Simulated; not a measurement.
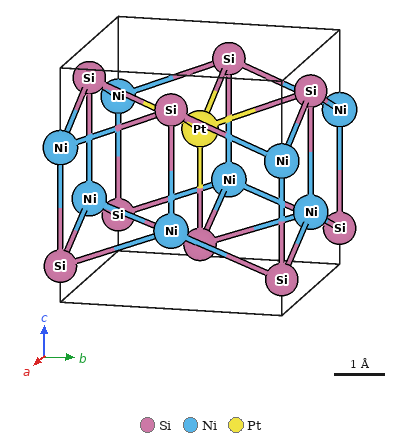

*The input geometry (ball-and-stick view of the cell of the calculation, seen slightly off an axis). An atom can appear more than once, as a periodic image.*

Near neighbours in the periodic cell (some may lie outside the picture): Si has 4 Ni at 2.33 to 2.49 Å and 2 Pt at 2.38 to 2.46 Å; Si has 6 Ni at 2.38 to 2.44 Å; Ni has 6 Si at 2.33 to 2.49 Å; Pt has 6 Si at 2.38 to 2.46 Å.

# Run report: Ni3PtSi4, geometry relaxation (part 1 of 2)

- system: Ni3PtSi4 (P4mm, 8 atoms in the cell)
- method: DFT PBE, scalar-relativistic, plane waves, PAW, no spin polarisation

The structure was made by a generator, so it may or may not be a known phase.

### Input file
```yaml
crystal:
  lattice:
    - [4.5758928846, 0.0, 0.0]
    - [0.0, 4.5758928846, 0.0]
    - [0.0, 0.0, 4.8188758894]
  atoms:
    - { symbol: Si, position: [0.0, 0.5, 0.8486540942] }
    - { symbol: Si, position: [0.5, 0.0, 0.8486540942] }
    - { symbol: Si, position: [0.0, 0.0, 0.1539340094] }
    - { symbol: Si, position: [0.5, 0.5, 0.1655734129] }
    - { symbol: Ni, position: [0.0, 0.5, 0.3321329866] }
    - { symbol: Ni, position: [0.5, 0.0, 0.3321329866] }
    - { symbol: Ni, position: [0.0, 0.0, 0.6597553729] }
    - { symbol: Pt, position: [0.5, 0.5, 0.6591630432] }
basis:
  ecutwfc: 420
kpoints:
  mp_grid: { grid: [8, 8, 8] }
hamiltonian:
  xc: pbe
scf:
  occupations: { method: fermi_dirac, width: 0.15 }
output:
  forces: true
  stress: true
  eigenvalues: true
relax:
  adjacent_minimum: "off"
  f_tol: 0.001
  max_steps: 60
  cell: { stress_tol: 0.01 }
```

Machine: 4 threads of Intel Xeon @ 2.50GHz (Skylake/Cascade Lake), 189 GiB of memory available, shared host.

Launch command:
```bash
dft run input.yaml --threads 4 --pin off --max-ram 8192MiB --backend cpu --events-out ev --progress --plain --runs-dir out
```

### What the program printed
```
band count auto-derived: 54 (N_el = 88.0; filled up to band 44; 53 by the electrons, moments and atoms)
Engine: dft, x86_64-unknown-linux-gnu
Pseudopotentials: kind: paw
Pseudopotential: Si, paw, valence charge 4, recommended cutoff 420 eV (normal), Si.paw
Pseudopotential: Ni, paw, valence charge 18, recommended cutoff 420 eV (normal), Ni.paw
Pseudopotential: Pt, paw, valence charge 18, recommended cutoff 420 eV (normal), Pt.paw
Functional definition: PBE
  parameter kappa = 0.804
  parameter beta = 0.06672455060314922
  exchange = pbe_x(kappa = kappa, mu = beta*pi^2/3)
  correlation = pbe_c(beta = beta)
Crystal: 8 atoms, lattice volume = 100.901 Å³
Basis set: ecut = 420 eV, 1977 PW (Γ), exchange–correlation on 64×64×72 points (8 copies of the dense FFT grid, shifted against one another)
Bands: 54, of which v1, the nominal top of the filled ones, is band 44 counted from 1 (43 counted from 0)
Symmetry: 8 space group operations
Space group: P4mm (ITA 99), of the structure as read, at distance tolerance 4.7e-5 Å
k-points: 75 of 512 (time reversal used)
Non-local potential: Si, projectors of the file, l = 0: 2, l = 1: 2, l = 2: 2
Non-local potential: Ni, projectors of the file, l = 0: 3, l = 1: 2, l = 2: 3, l = 3: 1
Non-local potential: Pt, projectors of the file, l = 0: 3, l = 1: 2, l = 2: 2, l = 3: 1
PAW form: soft (Blöchl's): semilocal exchange-correlation on the pseudo side does not see the compensation charge
PAW one-centre angular grid: Si, 110 points (default); XC on 64 Gauss nodes
PAW one-centre angular grid: Ni, 590 points (default); XC on 64 Gauss nodes
PAW one-centre angular grid: Pt, 590 points (default); XC on 64 Gauss nodes
Initial density: superposition of atomic densities (neutral atoms: chi_scale 0, normalization atom), corrected by the library's trained network
Initial wavefunctions: pseudopotential atomic-orbital guess
Functional: x = pbe(κ = 0.804, μ = 0.2195149727645171), c = pbe(β = 0.06672455060314922)
SCF iter   1: F=—  HF=-32589.124222 eV  |F-HF|=—  |Δ(HF+E_count)|=         —  Δρ=5.66e-3  dr2=2.32e-2  ethr=1.77e-3  ⟨swp⟩=6.6  Hψ=15852  notcnv=0
preconditioner: auto → Kerker (q_TF=auto, 2.667 Å⁻¹)  [metal: Δε(μ)=0.009 eV  Ē_g=7.488 eV  σ=0.150 eV  W_gap=0.02  n_scr=28 (ndim 8)  ℏωp=27.7 eV  f_vac=0.000  D(μ)=2.23/eV (n_scr^D=18)]
SCF iter   2: F=—  HF=-32589.121483 eV  |F-HF|=—  |Δ(HF+E_count)|=   2.74e-3  Δρ=2.57e-3  dr2=5.72e-3  ethr=2.64e-5  ⟨swp⟩=2.0  Hψ=6221  notcnv=0
SCF iter   3: F=—  HF=-32589.120575 eV  |F-HF|=—  |Δ(HF+E_count)|=   9.08e-4  Δρ=1.11e-3  dr2=1.29e-3  ethr=6.50e-6  ⟨swp⟩=2.5  Hψ=6392  notcnv=0
SCF iter   4: F=—  HF=-32589.120412 eV  |F-HF|=—  |Δ(HF+E_count)|=   1.63e-4  Δρ=2.72e-4  dr2=1.22e-4  ethr=1.46e-6  ⟨swp⟩=1.1  Hψ=4266  notcnv=0
SCF iter   5: F=—  HF=-32589.120390 eV  |F-HF|=—  |Δ(HF+E_count)|=   2.20e-5  Δρ=8.02e-5  dr2=9.10e-6  ethr=1.39e-7  ⟨swp⟩=2.3  Hψ=5903  notcnv=0
SCF iter   6: F=—  HF=-32589.120297 eV  |F-HF|=—  |Δ(HF+E_count)|=   9.35e-5  Δρ=3.60e-5  dr2=1.29e-6  ethr=1.03e-8  ⟨swp⟩=2.4  Hψ=6521  notcnv=0
SCF iter   7: F=—  HF=-32589.120296 eV  |F-HF|=—  |Δ(HF+E_count)|=   1.62e-7  Δρ=1.75e-5  dr2=2.80e-7  ethr=1.46e-9  ⟨swp⟩=2.0  Hψ=5462  notcnv=0
SCF iter   8: F=-32589.120296 eV  HF=-32589.120296 eV  |F-HF|=4.68e-9  |Δ(HF+E_count)|=   4.00e-8  Δρ=2.52e-6  dr2=4.96e-9  ethr=1.14e-10  ⟨swp⟩=5.5  Hψ=15864  notcnv=0
SCF 1 converged in 8 iterations: F = -32589.120296 eV  dr2 = 4.96e-9
  greatest PAW one-centre occupation: 1.001 electrons in one spin orbital (limit 2), on the Ni atom at site 6 (counted from 0), in its partial waves of l = 1
relax step   1: F+E_penalty+E_count = -32589.12029638 eV  Δ(F+E_penalty+E_count) = +0.000e0 eV  max|allowed force component| = 2.742e-2 eV/Å  Δτ_max = 0.0000 Å  P = +0.202 GPa  Ω = 100.901 Å³  (8 SCF iters, dr2 threshold 1.00e-7 eV, accepted)
Crystal: 8 atoms, lattice volume = 100.997 Å³
Initial density: handed on by an earlier stage of this run
Initial wavefunctions: those handed on with the density
iter 1 solved again at ethr=8.03e-8 eV; its pass at ethr=3.10e-3 eV (dr2=7.07e-5 eV) is discarded
SCF iter   1: F=—  HF=-32589.120527 eV  |F-HF|=—  |Δ(HF+E_count)|=         —  Δρ=1.98e-4  dr2=7.63e-5  ethr=8.03e-8  ⟨swp⟩=2.0  Hψ=16998  notcnv=0
preconditioner: auto → Kerker (q_TF=auto, 2.666 Å⁻¹)  [metal: Δε(μ)=0.017 eV  Ē_g=7.482 eV  σ=0.150 eV  W_gap=0.03  n_scr=28 (ndim 8)  ℏωp=27.7 eV  f_vac=0.000  D(μ)=2.23/eV (n_scr^D=18)]
SCF iter   2: F=—  HF=-32589.120417 eV  |F-HF|=—  |Δ(HF+E_count)|=   1.11e-4  Δρ=9.63e-5  dr2=2.34e-5  ethr=8.03e-8  ⟨swp⟩=1.0  Hψ=4050  notcnv=0
SCF iter   3: F=—  HF=-32589.120412 eV  |F-HF|=—  |Δ(HF+E_count)|=   4.14e-6  Δρ=3.22e-5  dr2=2.02e-6  ethr=2.66e-8  ⟨swp⟩=2.1  Hψ=4901  notcnv=0
SCF iter   4: F=—  HF=-32589.120412 eV  |F-HF|=—  |Δ(HF+E_count)|=   3.14e-7  Δρ=1.64e-5  dr2=1.87e-7  ethr=2.30e-9  ⟨swp⟩=2.4  Hψ=5605  notcnv=0
iter 5 did not close the SCF: its close was put off for the readings that it lacked (scf_convergence_deferred on its scf_iter line)
SCF iter   5: F=-32589.120412 eV  HF=-32589.120412 eV  |F-HF|=1.28e-8  |Δ(HF+E_count)|=   4.32e-8  Δρ=3.27e-6  dr2=1.67e-8  ethr=2.13e-10  ⟨swp⟩=2.1  Hψ=6278  notcnv=0
SCF iter   6: F=-32589.120412 eV  HF=-32589.120412 eV  |F-HF|=1.09e-9  |Δ(HF+E_count)|=   3.06e-9  Δρ=1.04e-6  dr2=1.31e-9  ethr=1.90e-11  ⟨swp⟩=2.0  Hψ=11990  notcnv=0
SCF 2 converged in 6 iterations: F = -32589.120412 eV  dr2 = 1.31e-9
relax step   2: F+E_penalty+E_count = -32589.12041205 eV  Δ(F+E_penalty+E_count) = -1.157e-4 eV  max|allowed force component| = 1.810e-2 eV/Å  Δτ_max = 0.0006 Å  P = +0.041 GPa  Ω = 100.997 Å³  energy of the carried Pulay correction = -2.984e-5 eV  (6 SCF iters, dr2 threshold 1.68e-7 eV, accepted)
Crystal: 8 atoms, lattice volume = 101.031 Å³
iter 1 solved again at ethr=2.26e-8 eV; its pass at ethr=3.10e-3 eV (dr2=1.99e-5 eV) is discarded
SCF iter   1: F=—  HF=-32589.120549 eV  |F-HF|=—  |Δ(HF+E_count)|=         —  Δρ=1.09e-4  dr2=2.16e-5  ethr=2.26e-8  ⟨swp⟩=2.0  Hψ=16994  notcnv=0
preconditioner: auto → Kerker (q_TF=auto, 2.666 Å⁻¹)  [metal: Δε(μ)=0.017 eV  Ē_g=7.480 eV  σ=0.150 eV  W_gap=0.03  n_scr=28 (ndim 8)  ℏωp=27.6 eV  f_vac=0.000  D(μ)=2.24/eV (n_scr^D=18)]
SCF iter   2: F=—  HF=-32589.120443 eV  |F-HF|=—  |Δ(HF+E_count)|=   1.06e-4  Δρ=5.60e-5  dr2=7.29e-6  ethr=2.26e-8  ⟨swp⟩=1.0  Hψ=4050  notcnv=0
SCF iter   3: F=—  HF=-32589.120442 eV  |F-HF|=—  |Δ(HF+E_count)|=   1.61e-6  Δρ=1.83e-5  dr2=6.04e-7  ethr=8.29e-9  ⟨swp⟩=2.4  Hψ=5627  notcnv=0
SCF iter   4: F=—  HF=-32589.120442 eV  |F-HF|=—  |Δ(HF+E_count)|=   1.01e-7  Δρ=6.95e-6  dr2=3.84e-8  ethr=6.86e-10  ⟨swp⟩=2.3  Hψ=5465  notcnv=0
iter 5 did not close the SCF: its close was put off for the readings that it lacked (scf_convergence_deferred on its scf_iter line)
SCF iter   5: F=-32589.120442 eV  HF=-32589.120442 eV  |F-HF|=3.71e-9  |Δ(HF+E_count)|=   9.19e-9  Δρ=2.06e-6  dr2=4.56e-9  ethr=4.37e-11  ⟨swp⟩=2.0  Hψ=6669  notcnv=0
SCF iter   6: F=-32589.120442 eV  HF=-32589.120442 eV  |F-HF|=5.38e-10  |Δ(HF+E_count)|=  7.31e-10  Δρ=7.69e-7  dr2=6.49e-10  ethr=5.19e-12  ⟨swp⟩=2.0  Hψ=12747  notcnv=0
SCF 3 converged in 6 iterations: F = -32589.120442 eV  dr2 = 6.49e-10
relax step   3: F+E_penalty+E_count = -32589.12044176 eV  Δ(F+E_penalty+E_count) = -2.971e-5 eV  max|allowed force component| = 4.788e-3 eV/Å  Δτ_max = 0.0010 Å  P = -0.013 GPa  Ω = 101.031 Å³  energy of the carried Pulay correction = -4.049e-5 eV  (6 SCF iters, dr2 threshold 2.05e-8 eV, accepted)
Crystal: 8 atoms, lattice volume = 101.026 Å³
iter 1 solved again at ethr=6.12e-10 eV; its pass at ethr=3.10e-3 eV (dr2=5.39e-7 eV) is discarded
SCF iter   1: F=—  HF=-32589.120550 eV  |F-HF|=—  |Δ(HF+E_count)|=         —  Δρ=2.59e-5  dr2=5.63e-7  ethr=6.12e-10  ⟨swp⟩=2.2  Hψ=17035  notcnv=0
preconditioner: auto → Kerker (q_TF=auto, 2.666 Å⁻¹)  [metal: Δε(μ)=0.017 eV  Ē_g=7.481 eV  σ=0.150 eV  W_gap=0.03  n_scr=28 (ndim 8)  ℏωp=27.6 eV  f_vac=0.000  D(μ)=2.24/eV (n_scr^D=18)]
SCF iter   2: F=—  HF=-32589.120446 eV  |F-HF|=—  |Δ(HF+E_count)|=   1.04e-4  Δρ=1.39e-5  dr2=1.85e-7  ethr=6.12e-10  ⟨swp⟩=2.0  Hψ=6144  notcnv=0
SCF iter   3: F=—  HF=-32589.120446 eV  |F-HF|=—  |Δ(HF+E_count)|=   4.74e-8  Δρ=2.75e-6  dr2=7.56e-9  ethr=2.11e-10  ⟨swp⟩=2.4  Hψ=6337  notcnv=0
iter 4 did not close the SCF: its close was put off for the readings that it lacked (scf_convergence_deferred on its scf_iter line)
SCF iter   4: F=-32589.120446 eV  HF=-32589.120446 eV  |F-HF|=1.14e-9  |Δ(HF+E_count)|=   1.64e-9  Δρ=1.32e-6  dr2=1.45e-9  ethr=8.59e-12  ⟨swp⟩=2.0  Hψ=5970  notcnv=0
iter 5 did not close the SCF: its close was put off for the readings that it lacked (scf_convergence_deferred on its scf_iter line)
SCF iter   5: F=-32589.120446 eV  HF=-32589.120446 eV  |F-HF|=5.09e-11  |Δ(HF+E_count)|=  9.46e-11  Δρ=3.39e-7  dr2=7.55e-11  ethr=1.65e-12  ⟨swp⟩=2.0  Hψ=6161  notcnv=0
SCF iter   6: F=-32589.120446 eV  HF=-32589.120446 eV  |F-HF|=7.28e-12  |Δ(HF+E_count)|=  1.46e-11  Δρ=1.10e-7  dr2=1.17e-11  ethr=1.00e-12  ⟨swp⟩=2.0  Hψ=11701  notcnv=0
SCF 4 converged in 6 iterations: F = -32589.120446 eV  dr2 = 1.17e-11
relax step   4: F+E_penalty+E_count = -32589.12044626 eV  Δ(F+E_penalty+E_count) = -4.500e-6 eV  max|allowed force component| = 1.063e-3 eV/Å  Δτ_max = 0.0004 Å  P = -0.004 GPa  Ω = 101.026 Å³  energy of the carried Pulay correction = -3.874e-5 eV  (6 SCF iters, dr2 threshold 2.76e-9 eV, accepted)
Crystal: 8 atoms, lattice volume = 101.024 Å³
iter 1 solved again at ethr=9.82e-10 eV; its pass at ethr=3.10e-3 eV (dr2=8.64e-7 eV) is discarded
SCF iter   1: F=—  HF=-32589.120551 eV  |F-HF|=—  |Δ(HF+E_count)|=         —  Δρ=2.39e-5  dr2=8.14e-7  ethr=9.82e-10  ⟨swp⟩=2.0  Hψ=16991  notcnv=0
SCF iter   2: F=—  HF=-32589.120447 eV  |F-HF|=—  |Δ(HF+E_count)|=   1.04e-4  Δρ=1.27e-5  dr2=3.20e-7  ethr=9.25e-10  ⟨swp⟩=2.0  Hψ=6031  notcnv=0
SCF iter   3: F=—  HF=-32589.120447 eV  |F-HF|=—  |Δ(HF+E_count)|=   7.54e-8  Δρ=2.61e-6  dr2=1.04e-8  ethr=3.64e-10  ⟨swp⟩=2.0  Hψ=5788  notcnv=0
SCF iter   4: F=—  HF=-32589.120447 eV  |F-HF|=—  |Δ(HF+E_count)|=   1.59e-9  Δρ=1.52e-6  dr2=1.63e-9  ethr=1.18e-11  ⟨swp⟩=2.1  Hψ=5783  notcnv=0
SCF iter   5: F=—  HF=-32589.120447 eV  |F-HF|=—  |Δ(HF+E_count)|=  1.71e-10  Δρ=7.58e-7  dr2=4.40e-10  ethr=1.86e-12  ⟨swp⟩=2.0  Hψ=5715  notcnv=0
SCF iter   6: F=-32589.120447 eV  HF=-32589.120447 eV  |F-HF|=3.64e-12  |Δ(HF+E_count)|=  4.37e-11  Δρ=1.15e-7  dr2=1.60e-11  ethr=1.00e-12  ⟨swp⟩=3.1  Hψ=15068  notcnv=0
SCF 5 converged in 6 iterations: F = -32589.120447 eV  dr2 = 1.60e-11
relax step   5: F+E_penalty+E_count = -32589.12044725 eV  Δ(F+E_penalty+E_count) = -9.922e-7 eV  max|allowed force component| = 1.686e-4 eV/Å  Δτ_max = 0.0001 Å  P = +0.000 GPa  Ω = 101.024 Å³  energy of the carried Pulay correction = -3.804e-5 eV  (6 SCF iters, dr2 threshold 7.07e-11 eV, accepted)
Initial wavefunctions: pseudopotential atomic-orbital guess (no wavefunctions were taken with the density)
iter 1 solved again at ethr=8.01e-7 eV; its pass at ethr=3.10e-3 eV (dr2=7.05e-4 eV) is discarded
SCF iter   1: F=—  HF=-32589.120572 eV  |F-HF|=—  |Δ(HF+E_count)|=         —  Δρ=8.23e-5  dr2=1.44e-7  ethr=8.01e-7  ⟨swp⟩=3.0  Hψ=24309  notcnv=0
eigensolver tolerance schedule: the retry pair's looser diagonalisation over-reported the residual by 4900.73 of it (diagonalisation noise at an unbounded share of the residual, at the tolerance the schedule requests for it); recorded, not acted on — ethr = c·dr2/N_el stays at c = 1.0e-1
SCF iter   2: F=—  HF=-32589.120472 eV  |F-HF|=—  |Δ(HF+E_count)|=   9.96e-5  Δρ=4.18e-5  dr2=3.71e-8  ethr=1.63e-10  ⟨swp⟩=3.0  Hψ=9429  notcnv=0
SCF iter   3: F=—  HF=-32589.120477 eV  |F-HF|=—  |Δ(HF+E_count)|=   4.22e-6  Δρ=1.69e-6  dr2=2.66e-10  ethr=4.22e-11  ⟨swp⟩=1.0  Hψ=4050  notcnv=0
SCF iter   4: F=—  HF=-32589.120477 eV  |F-HF|=—  |Δ(HF+E_count)|=   5.15e-9  Δρ=3.68e-7  dr2=3.59e-11  ethr=1.00e-12  ⟨swp⟩=1.6  Hψ=5103  notcnv=0
SCF iter   5: F=—  HF=-32589.120477 eV  |F-HF|=—  |Δ(HF+E_count)|=  2.18e-11  Δρ=2.11e-7  dr2=1.62e-11  ethr=1.00e-12  ⟨swp⟩=1.0  Hψ=4050  notcnv=0
iter 6 did not close the SCF: its close was put off for the readings that it lacked (scf_convergence_deferred on its scf_iter line)
SCF iter   6: F=-32589.120477 eV  HF=-32589.120477 eV  |F-HF|=1.09e-11  |Δ(HF+E_count)|=  1.46e-11  Δρ=6.91e-8  dr2=1.91e-12  ethr=1.00e-12  ⟨swp⟩=1.0  Hψ=4050  notcnv=0
iter 7 did not close the SCF: its close was put off for the readings that it lacked (scf_convergence_deferred on its scf_iter line)
SCF iter   7: F=-32589.120477 eV  HF=-32589.120477 eV  |F-HF|=7.28e-12  |Δ(HF+E_count)|=    0.00e0  Δρ=3.09e-8  dr2=3.97e-13  ethr=1.00e-12  ⟨swp⟩=1.0  Hψ=4050  notcnv=0
iter 8 did not close the SCF: its close was put off for the readings that it lacked (scf_convergence_deferred on its scf_iter line)
SCF iter   8: F=-32589.120477 eV  HF=-32589.120477 eV  |F-HF|=1.09e-11  |Δ(HF+E_count)|=  7.28e-12  Δρ=1.16e-8  dr2=5.66e-14  ethr=1.00e-12  ⟨swp⟩=1.0  Hψ=4050  notcnv=0
iter 9 did not close the SCF: its close was put off for the readings that it lacked (scf_convergence_deferred on its scf_iter line)
SCF iter   9: F=-32589.120477 eV  HF=-32589.120477 eV  |F-HF|=7.28e-12  |Δ(HF+E_count)|=  7.28e-12  Δρ=3.00e-9  dr2=4.09e-15  ethr=1.00e-12  ⟨swp⟩=1.0  Hψ=4050  notcnv=0
SCF iter  10: F=-32589.120477 eV  HF=-32589.120477 eV  |F-HF|=3.64e-12  |Δ(HF+E_count)|=  1.46e-11  Δρ=4.81e-10  dr2=2.86e-16  ethr=1.00e-12  ⟨swp⟩=2.2  Hψ=11776  notcnv=0
SCF 6 converged in 10 iterations: F = -32589.120477 eV  dr2 = 2.86e-16
relax step   6: F+E_penalty+E_count = -32589.12047652 eV  Δ(F+E_penalty+E_count) = -2.927e-5 eV  max|allowed force component| = 1.664e-4 eV/Å  Δτ_max = 0.0000 Å  P = +0.000 GPa  Ω = 101.024 Å³  stress off target by 5.63e-3 GPa  SCF on the basis re-selected at this cell (its energy is not comparable with the rows above)  (10 SCF iters)
```

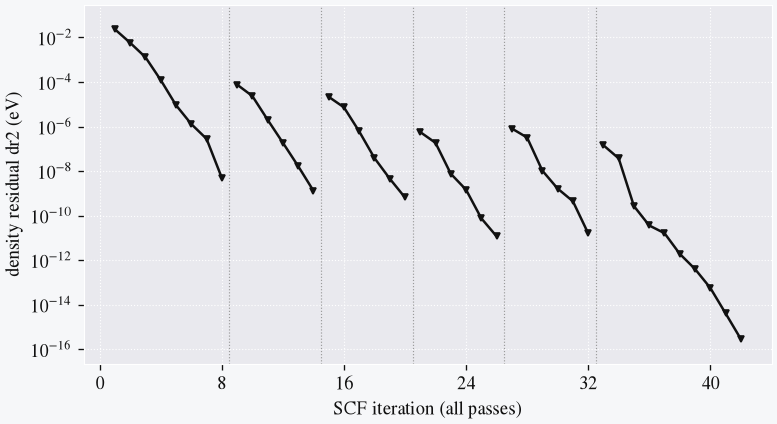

*Convergence of the self-consistent field: density residual dr2 against the SCF iteration. The dotted lines part the SCF passes of the relaxation: geometry steps, rejected trials and re-solves on a re-selected basis.*

The 6 passes take 6 to 10 iterations each, 42 in all.

The PBE cell relaxation behind this (8 atoms in its input) took 1.9 min of wall time on 4 threads of Intel Xeon at 2.5 GHz (Skylake/Cascade Lake). The machine was shared, and the program was a development build.
